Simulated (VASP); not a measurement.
# The band structure of MoSSe monolayer, by element

MoSSe monolayer, with a = 3.252 Å in the plane. Calculated in VASP with the PBE functional (a plane-wave cutoff of 370 eV and 9 × 9 × 1 k-points). The size of the dots shows how much of each state lies on each element, as shares of the weight projected on atoms.

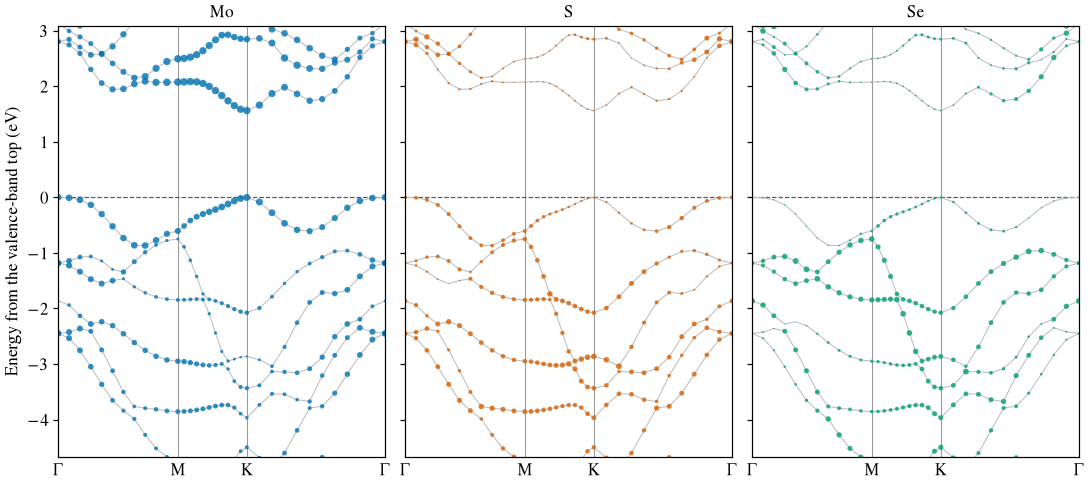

At the valence-band top, at Γ, 74 % of the weight lies on Mo, 22 % on S and 4 % on Se. At the conduction-band bottom, at K, 90 % of the weight lies on Mo, 5 % on S and 5 % on Se. On the lines shown, the highest filled state is at Γ, the lowest empty one at K. The gap is 1.56 eV, only 2 meV less than the smallest vertical one. Another maximum, at K, lies only 2 meV lower. Gaps from PBE tend to fall short of measured ones, often by a third or more. The run leaves out spin–orbit coupling, which splits some of these bands by up to a few tenths of an eV.

Cost of the run (VASP, SCF and bands, PBE, MoSeS, 3 atoms, k-mesh 9×9×1, cutoff 370 eV): 11 s of wall time on 8 MPI ranks of Intel Xeon 6975P-C (Granite Rapids), shared host.
